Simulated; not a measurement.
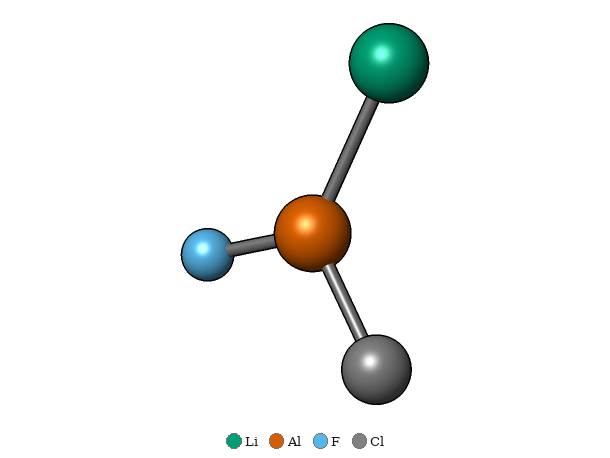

The geometry was computed by an optimisation with PBE0-D4/def2-TZVP. No frequency run is at hand to confirm it as a minimum. Level of theory: RKS PBE0-D4/def2-TZVPP.

Predict the main results.

The species is AlLiClF (`[Li][Al]([F])[Cl]`).
- HOMO energy (Kohn–Sham orbital): −5.94 eV
- LUMO energy (Kohn–Sham orbital): −1.69 eV
- HOMO–LUMO gap: 4.25 eV

Timing: the PBE0-D4/def2-TZVPP run behind this (4 atoms in its input) took 0.6 s (wall time) on 2 threads of AMD EPYC 9R45. The host was shared with other jobs. The program was a development build.
